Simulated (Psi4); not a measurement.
**doublet FHMg+ at 4 levels**

We compute a comparison of 4 runs (U-r2SCAN/def2-TZVPPD, U-revPBE/def2-TZVPPD, UPBE/def2-TZVPPD, UTPSS/def2-TZVPPD) of doublet FHMg+. 

Program for the calculation: Psi4 1.11.

## Step 1: The structure to begin with

FHMg+ has 3 atoms, charge +1, and is taken as a doublet. SMILES of the parent species: `[F][MgH]`. The shape is that of a PBE0-D4/def2-TZVP optimisation. That shape belongs to the parent species and isn't relaxed for this state.

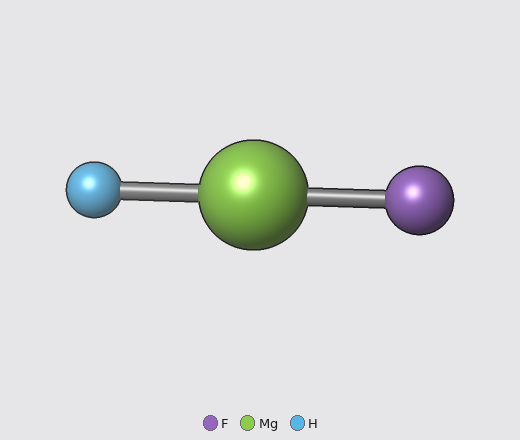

Viewed from a chosen angle; fluorine purple, magnesium green, hydrogen blue.

## Step 2: The energy at U-r2SCAN/def2-TZVPPD (run 1)

Contents of fhmg.dat:

```
memory 1.6 GB

molecule {
  1 2
  F     -1.378600     0.792200    -0.675100
  Mg     0.014500    -0.032400     0.004400
  H      1.353200    -0.824800     0.657400
  symmetry c1
}

set {
  reference            uks
  puream               true
  e_convergence        1e-09
  d_convergence        1e-08
  scf_type             pk
  dft_radial_points    99
  dft_spherical_points 590
  maxiter              200
}

e, wfn = energy('r2scan/def2-TZVPPD', return_wfn=True)
oeprop(wfn, 'LOWDIN_CHARGES', 'WIBERG_LOWDIN_INDICES', 'MULLIKEN_CHARGES', title='R2SCAN')
print_variables()
```

Launch:

```
$ psi4 -i fhmg.dat -o fhmg.out -n 1
```

fhmg.out:

```text
Psi4 1.11 release

   => Loading Basis Set <=

    Name: DEF2-TZVPPD
    Role: ORBITAL
    Keyword: BASIS

         ---------------------------------------------------------
                                   SCF
                              UKS Reference
                        1 Threads,   1525 MiB Core
         ---------------------------------------------------------

  ==> Geometry <==

    Molecular point group: c1
    Full point group: C_inf_v

    Geometry (in Angstrom), charge = 1, multiplicity = 2:

[... 132 lines left out ...]
                        Total Energy        Delta E     RMS |[F,P]|
[... 10 lines left out ...]
   @UKS iter   9:  -300.14926993823104    7.78943e-05   2.17075e-04 ADIIS/DIIS
[... 9 lines left out ...]
  Energy and wave function converged.
[... 61 lines left out ...]
    Two-Electron Energy =                 178.6126354694267491
[... 111 lines left out ...]
  "SCF TOTAL ENERGY"            =>    -300.149560277639
[... 5 lines left out ...]
  Array Variable Map:
  ----------------------------------------------------------------------------
  "CURRENT DIPOLE"              =>      -0.000000130252 ... 3.309534319506 1 by 3
  "SCF DIPOLE"                  =>      -0.000000130252 ... 3.309534319506 1 by 3
  "SCF TOTAL ENERGIES"          =>    -299.929252593044 ... -300.149560277639 1 by 19

    Psi4 run time: 0:00:45.71
```

It took 47 s on 1 thread of AMD EPYC 7R43 (Zen 3), shared host; peak memory 0.81 GiB.

## Step 3: Energy and gradient at U-revPBE/def2-TZVPPD (run 2)

Contents of job.inp:

```
memory 1600 mb

molecule {
  1 2
  F     -1.378600     0.792200    -0.675100
  Mg     0.014500    -0.032400     0.004400
  H      1.353200    -0.824800     0.657400
  symmetry c1
}

set {
  basis                def2-TZVPPD
  reference            uks
  puream               true
  e_convergence        1e-09
  d_convergence        1e-08
  scf_type             pk
  dft_radial_points    99
  dft_spherical_points 590
  maxiter              200
}

energy_value, wavefunction = gradient("revpbe", return_wfn=True)
oeprop(wavefunction, "WIBERG_LOWDIN_INDICES", "DIPOLE", "LOWDIN_CHARGES", title="REVPBE")
```

Launch:

```
$ psi4 -i job.inp -o job.out -n 1
```

job.out:

```text
Psi4 1.11 release

gradient() will perform analytic gradient computation.

   => Loading Basis Set <=

    Name: DEF2-TZVPPD
    Role: ORBITAL
    Keyword: BASIS

         ---------------------------------------------------------
                                   SCF
                              UKS Reference
                        1 Threads,   1525 MiB Core
         ---------------------------------------------------------

  ==> Geometry <==

    Molecular point group: c1
    Full point group: C_inf_v

[... 137 lines left out ...]
   @UKS iter   1:  -299.96679599882879   -4.26597e-03   7.66609e-03 DIIS/ADIIS
[... 9 lines left out ...]
   @UKS iter  11:  -300.14195266067702   -4.42764e-04   3.41257e-05 DIIS
[... 17 lines left out ...]
   @Spin Contamination Metric:   5.898443263E-03
[... 53 lines left out ...]
    DFT Exchange-Correlation Energy =     -27.0172601343264560
[... 142 lines left out ...]
 Dipole Z            :         -0.2375608            3.2438015            3.0062408
[... 25 lines left out ...]
                 1                   2                   3

    1     0.00000000000000     0.56585760406658     0.03957613702192
    2     0.56585760406658     0.00000000000000     0.43122711884150
    3     0.03957613702192     0.43122711884150     0.00000000000000

  Beta Contribution:
  Irrep: 1 Size: 3 x 3

                 1                   2                   3

    1     0.00000000000000     0.64105892062898     0.19486798400370
    2     0.64105892062898     0.00000000000000     0.06487904606556
    3     0.19486798400370     0.06487904606556     0.00000000000000

  Atomic Valences:

 #  #
 Irrep: 1
      1:    1.441360645721183
      2:    1.703022689602620
      3:    0.730550285932677

    Psi4 run time: 0:00:21.75
```

Wall time 23 s (1 thread of AMD EPYC 7R43 (Zen 3), shared host); peak memory 0.71 GiB.

Run 3 isn't shown in full; the table further down has it.

## Step 4: Energy and forces at UTPSS/def2-TZVPPD (run 4)

Contents of fhmg.inp:

```
memory 1600 MB

molecule {
  1 2
  F     -1.378600     0.792200    -0.675100
  Mg     0.014500    -0.032400     0.004400
  H      1.353200    -0.824800     0.657400
  units angstrom
  symmetry c1
  no_reorient
  no_com
}

set {
  basis                def2-TZVPPD
  reference            uks
  puream               true
  e_convergence        1e-09
  d_convergence        1e-08
  scf_type             pk
  dft_radial_points    99
  dft_spherical_points 590
  maxiter              200
}

energy_value, wavefunction = gradient('tpss', return_wfn=True)
oeprop(wavefunction, 'WIBERG_LOWDIN_INDICES', 'MAYER_INDICES', 'QUADRUPOLE', title='TPSS')
```

Launch:

```
$ psi4 fhmg.inp fhmg.out -n 1
```

fhmg.out:

```text
Psi4 1.11 release

gradient() will perform analytic gradient computation.

   => Loading Basis Set <=

    Name: DEF2-TZVPPD
    Role: ORBITAL
    Keyword: BASIS

         ---------------------------------------------------------
                                   SCF
                              UKS Reference
                        1 Threads,   1525 MiB Core
         ---------------------------------------------------------

  ==> Geometry <==

    Molecular point group: c1
    Full point group: C1

[... 134 lines left out ...]
                        Total Energy        Delta E     RMS |[F,P]|
[... 15 lines left out ...]
   @UKS iter  14:  -300.23497612218301    4.14449e-03   1.27849e-03 DIIS/ADIIS
[... 14 lines left out ...]
   @UKS iter  29:  -300.24731621530879   -7.16249e-04   8.72178e-05 DIIS
[... 57 lines left out ...]
    Final Occupation by Irrep:
[... 156 lines left out ...]
 Dipole Z            :         10.8298879          -10.1397035            0.6901844
[... 62 lines left out ...]
                 1                   2                   3

    1     0.00000000000000     0.56396059278309     0.03774048579085
    2     0.56396059278309     0.00000000000000     0.42605376175601
    3     0.03774048579085     0.42605376175601     0.00000000000000

  Beta Contribution:
  Irrep: 1 Size: 3 x 3

                 1                   2                   3

    1     0.00000000000000     0.63189078971958     0.17893626323050
    2     0.63189078971958     0.00000000000000     0.05946223696448
    3     0.17893626323050     0.05946223696448     0.00000000000000

  Atomic Valences:

 #  #
 Irrep: 1
      1:    1.412528131524021
      2:    1.681367381223160
      3:    0.702192747741847

    Psi4 run time: 0:01:39.99
```

Run time: 1.7 min. Hardware: 1 thread of AMD EPYC 7R43 (Zen 3), shared host; peak memory 0.8 GiB.

## Step 5: The series

| run | level | task | energy (Eh) | HOMO energy (eV) | LUMO energy (eV) | ⟨S²⟩ | wall time |
| --- | --- | --- | --- | --- | --- | --- | --- |
| 1 | U-r2SCAN/def2-TZVPPD | energy | -300.149560 | -14.46 | -14.05 | 0.757 | 47 s |
| 2 | U-revPBE/def2-TZVPPD | gradient | -300.141960 | -14.37 | -14.29 | 0.756 | 23 s |
| 3 | UPBE/def2-TZVPPD | gradient | -299.996292 | -14.40 | -14.30 | 0.756 | 23 s |
| 4 | UTPSS/def2-TZVPPD | gradient | -300.247399 | -14.41 | -14.17 | 0.756 | 1.7 min |

## Step 6: What came out

| quantity | value |
| --- | --- |
| run 4: total energy | -300.24740 Eh |
| run 4: HOMO energy (highest over α and β) | -14.41 eV |
| run 4: LUMO energy (lowest over α and β) | -14.17 eV |
| run 4: ⟨S²⟩ | 0.756 |
| run 4: largest force on an atom | 2.026 eV/Å |

In words: Totals of different functionals can't be ranked against each other. All runs together took 3.2 min, the longest 1.7 min.
